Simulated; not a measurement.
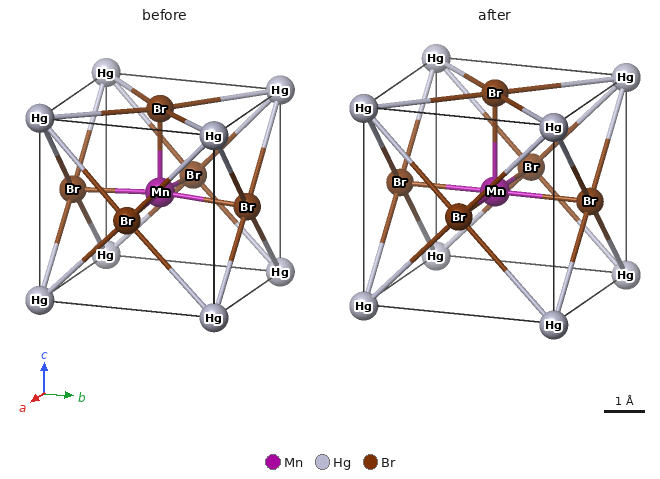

The structure of a crystal of MnHgBr3 (built on the tetragonal perovskite type) (coarse preliminary run) before (left) and after (right) a relaxation, at one scale.

Style: ball-and-stick. Shown: the cell of the calculation, slightly off an axis.

Case: tetragonal perovskite type (P4mm, No. 99).

Method: DFT PBE, scalar-relativistic, plane waves, PAW. Set-up: plane-wave cutoff 420 eV; k-point mesh 4 × 4 × 4; occupations gaussian; smearing width 0.1 eV; collinear spin; cell and atoms relaxed; force threshold 0.04 eV/Å; at most 70 steps.

What changed between the two?

The largest move relative to the cell is that of the Mn atom, 0.11 Å along −c. By element the largest moves are Mn 0.11 Å, Br 0.09 Å, Hg 0.04 Å. Cell: a = b 4.760 → 5.193 Å (+9.1 %), c 4.820 → 5.231 Å (+8.5 %). Volume +29.2 %. Some distances before and after: Br–Mn 2.217 → 2.606 Å, Br–Hg 3.336 → 3.681 Å, Br–Br 3.353 → 3.688 Å, Br–Hg 3.368 → 3.672 Å. Among the angles between lasting bonds that change: Mn–Br–Mn 173.0° → 179.4°, Br–Mn–Br 173.0° → 179.4°, Br–Mn–Br 86.5° → 89.7°. The space group stays P4mm (No. 99). Over 4 accepted moves (5 points after the start) the energy falls by 1.325 eV per cell of the calculation. Largest force component: 2.1 eV/Å at the start, 0.0091 eV/Å at the end. Pressure: 15.41 GPa at the start and 0.17 GPa at the end. At 1 point the geometry stayed and the basis and grid were re-selected for the new cell (energy shift of 11.0 meV per cell of the calculation at most each time). Cost: 2.3 min on 1 thread of AMD EPYC 7R43 64-Core Processor (Zen 3) (shared host), peak memory 0.5 GiB.
